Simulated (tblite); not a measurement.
# Run report: C₂H₁₀As₂Si, geometry relaxation

- system: C₂H₁₀As₂Si
- method: GFN2-xTB geometry optimisation, gas phase (tblite 0.8.0)

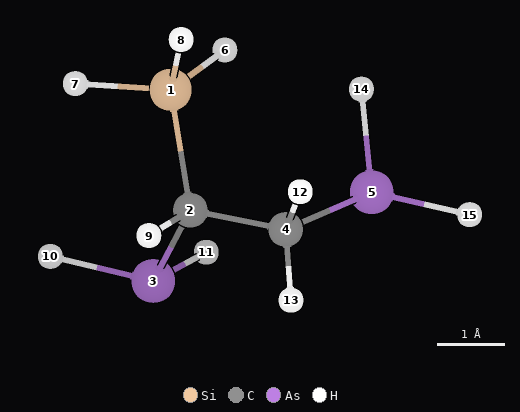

*The starting structure (ball-and-stick view, seen at a tilt; atoms are numbered from 1 in the order of the input).*

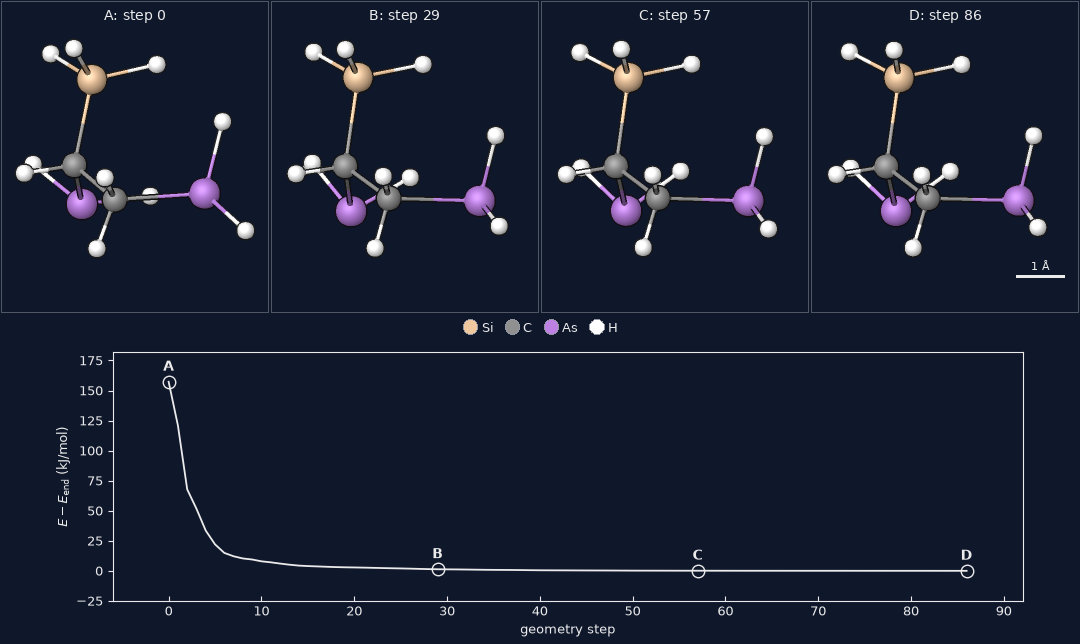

*Frames of the relaxation (ball-and-stick view, seen at a tilt) above the curves, on which the letters mark them (steps are counted from 0).*

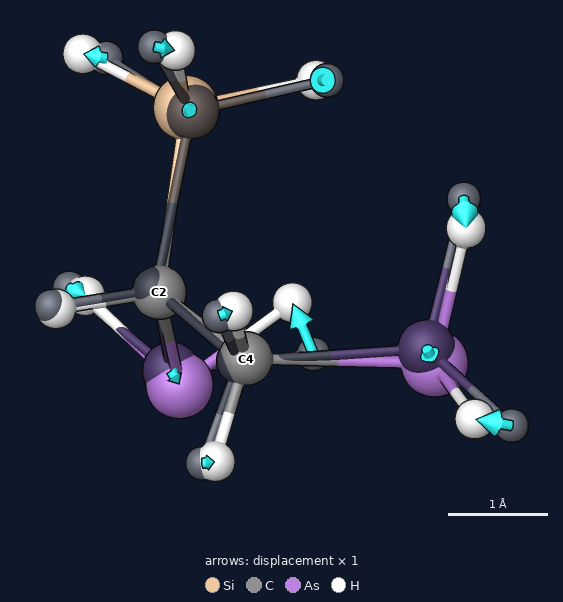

*Start (faint) and end (solid) with the displacements as teal arrows, at true length (ball-and-stick view, seen at a tilt). The two geometries are laid on each other by the best rigid fit.*

The atom that moves furthest after the best rigid fit is H11 (0.57 Å). Largest moves by element: H 0.57 Å, As 0.23 Å, Si 0.16 Å, C 0.07 Å. Among the contacts that change: As3–H10 1.599 → 1.509 Å, As5–H14 1.568 → 1.506 Å, As3–H11 1.563 → 1.508 Å, Si1–C2 1.852 → 1.904 Å. Among the angles that change: H14–As5–H15 109.5° → 88.6°, C4–As5–H15 113.8° → 93.2°, C2–As3–H11 110.8° → 96.2°. The energy falls by 157.3 kJ/mol in 86 geometry steps. The largest force component goes from 3 to 0.006 eV/Å. (Atoms are counted from 1 in the order of the input.)

These pictures come from the run below.

**Input**
```
{"job": {"kind": "relax", "xc": "GFN2-xTB", "basis": "xTB"}, "charge": 0, "multiplicity": 1}
Si    -0.506200     1.578900     0.184100
C     -0.676600    -0.232500     0.530300
As    -1.634200    -1.180700    -0.915100
C      0.657700    -0.875800     0.807300
As     1.925200    -0.748100    -0.651300
H      0.338500     1.885400    -0.954700
H     -1.898300     2.031200    -0.140700
H     -0.042000     2.323200     1.369800
H     -1.298800    -0.390400     1.441600
H     -3.038400    -0.419000    -0.989400
H     -0.870900    -1.039900    -2.271300
H      1.103700    -0.343900     1.691000
H      0.481000    -1.908300     1.167400
H      2.168900     0.776400    -0.926700
H      3.286000    -1.448500    -0.364200
```

The first line tells a small driver script what to run in tblite; the rest is the geometry in Å.

Launch command:
```bash
OMP_NUM_THREADS=1 python <driver script> task.json out
```

**The program's output**
```
step      E/eV     max force
  0    -428.65990    3.306
  1    -429.03723    2.378
  2    -429.58771    1.884
  3    -429.75551    1.342
  4    -429.94357    1.137
  5    -430.06198    1.110
  6    -430.13568    0.968
  7    -430.16473    0.550
  8    -430.18357    0.335
  9    -430.19258    0.318
 10    -430.20820    0.270
 11    -430.21677    0.314
 12    -430.22751    0.298
 13    -430.23725    0.232
 14    -430.24497    0.216
 15    -430.24914    0.141
 16    -430.25208    0.146
 17    -430.25512    0.148
 18    -430.25794    0.131
 19    -430.25982    0.111
 20    -430.26110    0.086
 21    -430.26252    0.101
 22    -430.26435    0.128
 23    -430.26626    0.107
 24    -430.26796    0.109
 25    -430.26953    0.089
 26    -430.27134    0.128
 27    -430.27347    0.131
 28    -430.27540    0.101
 29    -430.27664    0.070
 30    -430.27741    0.076
 31    -430.27811    0.077
 32    -430.27902    0.095
 33    -430.28017    0.115
 34    -430.28123    0.091
 35    -430.28191    0.064
 36    -430.28237    0.065
 37    -430.28288    0.073
 38    -430.28364    0.083
 39    -430.28460    0.079
 40    -430.28538    0.068
 41    -430.28579    0.040
 42    -430.28605    0.040
 43    -430.28634    0.052
 44    -430.28668    0.055
 45    -430.28696    0.042
 46    -430.28715    0.032
 47    -430.28736    0.047
 48    -430.28768    0.074
 49    -430.28810    0.079
 50    -430.28846    0.048
 51    -430.28864    0.034
 52    -430.28872    0.030
 53    -430.28881    0.032
 54    -430.28894    0.036
 55    -430.28908    0.032
 56    -430.28918    0.022
 57    -430.28924    0.019
 58    -430.28930    0.020
 59    -430.28937    0.028
 60    -430.28947    0.036
 61    -430.28956    0.032
 62    -430.28963    0.020
 63    -430.28966    0.012
 64    -430.28968    0.012
 65    -430.28970    0.013
 66    -430.28973    0.016
 67    -430.28976    0.016
 68    -430.28980    0.013
 69    -430.28982    0.012
 70    -430.28984    0.011
 71    -430.28986    0.011
 72    -430.28988    0.011
 73    -430.28990    0.013
 74    -430.28993    0.014
 75    -430.28995    0.014
 76    -430.28998    0.016
 77    -430.29000    0.013
 78    -430.29002    0.013
 79    -430.29004    0.015
 80    -430.29006    0.011
 81    -430.29007    0.014
 82    -430.29010    0.017
 83    -430.29014    0.020
 84    -430.29018    0.024
 85    -430.29021    0.016
 86    -430.29022    0.008
```

**Trajectory as extended XYZ (Å, eV, eV/Å), 7 of the 87 frames kept, from step=0 to step=86**
```
15
Properties=species:S:1:pos:R:3:forces:R:3 step=0 energy=-428.65990
Si   -0.5062    1.5789    0.1841   -1.0210   1.3970  -0.0020
C    -0.6766   -0.2325    0.5303   -0.1490  -0.0880  -0.0430
As   -1.6342   -1.1807   -0.9151   -0.7350  -2.0460   0.2910
C     0.6577   -0.8758    0.8073    0.8020   0.4300   1.9980
As    1.9252   -0.7481   -0.6513   -0.8000  -1.0950  -3.0150
H     0.3385    1.8854   -0.9547    0.0820   0.0440  -0.2380
H    -1.8983    2.0312   -0.1407    0.4160  -0.0440   0.1210
H    -0.0420    2.3232    1.3698    0.0690  -0.0900  -0.0340
H    -1.2988   -0.3904    1.4416    0.0240   0.0830  -0.4690
H    -3.0384   -0.4190   -0.9894    1.1050   0.3200  -0.3900
H    -0.8709   -1.0399   -2.2713   -0.4380   1.0340   0.4550
H     1.1037   -0.3439    1.6910   -0.2020  -0.2900  -0.1840
H     0.4810   -1.9083    1.1674    0.4160   0.0410  -0.4930
H     2.1689    0.7764   -0.9267    0.6540  -0.6740   1.0810
H     3.2860   -1.4485   -0.3642   -0.2240   0.9770   0.9220
15
Properties=species:S:1:pos:R:3:forces:R:3 step=14 energy=-430.24497
Si   -0.6037    1.6127    0.1332   -0.1670   0.0990   0.0640
C    -0.6829   -0.2535    0.5096    0.0480  -0.0680  -0.0550
As   -1.6410   -1.3702   -0.8388   -0.0230   0.0170  -0.0800
C     0.6965   -0.8692    0.7528    0.0420   0.0700   0.0580
As    1.8427   -0.8784   -0.8717    0.0590  -0.0580   0.0620
H     0.2717    1.9189   -1.0026   -0.0580  -0.0420  -0.0780
H    -1.9642    2.1148   -0.1236    0.0810  -0.0770   0.0090
H    -0.0689    2.2718    1.3332    0.0240   0.0140   0.0170
H    -1.2855   -0.3678    1.4309    0.0950  -0.0190  -0.0660
H    -2.7678   -0.3980   -1.0393   -0.1050   0.0240   0.0330
H    -0.9867   -0.7934   -2.0735    0.0490   0.0410   0.0720
H     1.2224   -0.3259    1.5527   -0.0760  -0.1510  -0.0310
H     0.5835   -1.9238    1.0692    0.0590   0.2070  -0.0160
H     2.2905    0.5509   -0.7372    0.0240  -0.0190  -0.0030
H     3.0889   -1.2809   -0.1166   -0.0500  -0.0380   0.0140
15
Properties=species:S:1:pos:R:3:forces:R:3 step=29 energy=-430.27664
Si   -0.6485    1.6135    0.1347   -0.0220  -0.0120  -0.0100
C    -0.6762   -0.2548    0.5042    0.0180  -0.0200  -0.0420
As   -1.6272   -1.3281   -0.8838   -0.0180   0.0560   0.0010
C     0.7112   -0.8488    0.7384    0.0160  -0.0120   0.0630
As    1.8997   -0.9203   -0.8491   -0.0140   0.0620  -0.0200
H     0.1359    1.8702   -1.0805    0.0100   0.0010   0.0020
H    -2.0283    2.0666   -0.0719   -0.0110   0.0060   0.0370
H    -0.0578    2.2971    1.2949    0.0120   0.0100  -0.0370
H    -1.2595   -0.3993    1.4314    0.0180  -0.0090  -0.0670
H    -2.7957   -0.3780   -1.0058    0.0160  -0.0420   0.0180
H    -0.9791   -0.6425   -2.0579    0.0080   0.0110  -0.0260
H     1.2147   -0.3163    1.5527    0.0470   0.0100   0.0170
H     0.6077   -1.8973    1.0566   -0.0170  -0.0210   0.0430
H     2.4021    0.4984   -0.7495   -0.0290  -0.0260   0.0190
H     3.0965   -1.3524   -0.0364   -0.0330  -0.0140   0.0020
15
Properties=species:S:1:pos:R:3:forces:R:3 step=43 energy=-430.28634
Si   -0.6585    1.6104    0.1245    0.0460  -0.0230  -0.0100
C    -0.6603   -0.2590    0.4931   -0.0020   0.0190  -0.0040
As   -1.5779   -1.3084   -0.9336    0.0240  -0.0330  -0.0120
C     0.7216   -0.8475    0.7640    0.0020   0.0000  -0.0300
As    1.8925   -0.9250   -0.8339   -0.0110  -0.0210   0.0070
H     0.0704    1.8598   -1.1292   -0.0260   0.0040   0.0220
H    -2.0555    2.0392    0.0057   -0.0160   0.0230  -0.0050
H    -0.0155    2.3304    1.2332    0.0180  -0.0230  -0.0050
H    -1.2753   -0.4199    1.3941   -0.0040   0.0120   0.0090
H    -2.7866   -0.4100   -0.9701   -0.0300  -0.0090  -0.0150
H    -0.9969   -0.5483   -2.1008   -0.0040   0.0110   0.0230
H     1.2265   -0.2979    1.5662    0.0050   0.0150   0.0180
H     0.6154   -1.8885    1.1048   -0.0180  -0.0110   0.0080
H     2.4139    0.4787   -0.7018    0.0190   0.0250   0.0020
H     3.0817   -1.4061   -0.0382   -0.0020   0.0110  -0.0070
15
Properties=species:S:1:pos:R:3:forces:R:3 step=57 energy=-430.28924
Si   -0.6525    1.6107    0.1182   -0.0100   0.0010   0.0130
C    -0.6655   -0.2567    0.4892    0.0020  -0.0110  -0.0070
As   -1.5494   -1.3180   -0.9516    0.0030  -0.0040   0.0030
C     0.7165   -0.8411    0.7726   -0.0030  -0.0080  -0.0010
As    1.8850   -0.9202   -0.8254    0.0090   0.0090  -0.0060
H     0.0412    1.8682   -1.1517   -0.0010  -0.0090  -0.0020
H    -2.0463    2.0630    0.0372    0.0110   0.0050   0.0050
H     0.0397    2.3016    1.2149    0.0070   0.0090   0.0030
H    -1.2893   -0.4157    1.3846    0.0030   0.0040  -0.0080
H    -2.8020   -0.4762   -0.9747    0.0070   0.0010   0.0050
H    -1.0042   -0.5071   -2.0997   -0.0090  -0.0040  -0.0060
H     1.2179   -0.2874    1.5759   -0.0150  -0.0050  -0.0100
H     0.6079   -1.8812    1.1162   -0.0050   0.0010   0.0080
H     2.4189    0.4800   -0.6852    0.0030   0.0090  -0.0090
H     3.0776   -1.4121   -0.0425   -0.0040   0.0020   0.0130
15
Properties=species:S:1:pos:R:3:forces:R:3 step=72 energy=-430.28988
Si   -0.6479    1.6105    0.1207    0.0020   0.0020  -0.0050
C    -0.6678   -0.2585    0.4828   -0.0060   0.0000  -0.0070
As   -1.5483   -1.3233   -0.9572    0.0010   0.0040  -0.0080
C     0.7137   -0.8410    0.7701   -0.0060  -0.0020   0.0050
As    1.8919   -0.9162   -0.8212    0.0040  -0.0030   0.0000
H     0.0331    1.8590   -1.1582   -0.0020   0.0010   0.0000
H    -2.0358    2.0804    0.0584   -0.0050  -0.0020   0.0010
H     0.0639    2.2966    1.2086    0.0040  -0.0040  -0.0030
H    -1.2949   -0.4201    1.3754    0.0060   0.0050   0.0020
H    -2.8070   -0.4910   -0.9706    0.0040   0.0040   0.0010
H    -1.0186   -0.5085   -2.1108   -0.0040  -0.0030   0.0090
H     1.2098   -0.2861    1.5751   -0.0010   0.0010   0.0050
H     0.6044   -1.8805    1.1145    0.0060  -0.0090  -0.0010
H     2.4201    0.4869   -0.6844   -0.0040   0.0050   0.0010
H     3.0790   -1.4002   -0.0250    0.0010   0.0010   0.0000
15
Properties=species:S:1:pos:R:3:forces:R:3 step=86 energy=-430.29022
Si   -0.6411    1.6064    0.1129   -0.0040   0.0030   0.0040
C    -0.6677   -0.2620    0.4778    0.0010   0.0020   0.0040
As   -1.5563   -1.3235   -0.9587    0.0000  -0.0030   0.0000
C     0.7111   -0.8477    0.7704    0.0010  -0.0020  -0.0010
As    1.9000   -0.9119   -0.8135   -0.0020   0.0040   0.0020
H     0.0187    1.8586   -1.1762   -0.0030  -0.0060   0.0020
H    -2.0287    2.0804    0.0764   -0.0040   0.0040  -0.0010
H     0.0925    2.2830    1.1920    0.0050   0.0060  -0.0030
H    -1.2949   -0.4180    1.3712   -0.0030   0.0030   0.0020
H    -2.8080   -0.4812   -0.9663   -0.0020   0.0000  -0.0040
H    -1.0259   -0.5125   -2.1135    0.0050   0.0000   0.0000
H     1.2007   -0.2964    1.5820    0.0030  -0.0050  -0.0010
H     0.6004   -1.8893    1.1088    0.0020  -0.0030  -0.0030
H     2.4066    0.4996   -0.6766   -0.0030  -0.0020   0.0010
H     3.0883   -1.3776   -0.0086    0.0030  -0.0010  -0.0010
```

**Key numbers**

```tsv
quantity	value
outcome	converged
total energy	−430.2902 eV
hardware	1 CPU thread, shared host
wall time	0.93 s
peak memory	0.18 GiB
```

Hardware: one thread of Arm Neoverse N1. The machine was shared with other jobs.
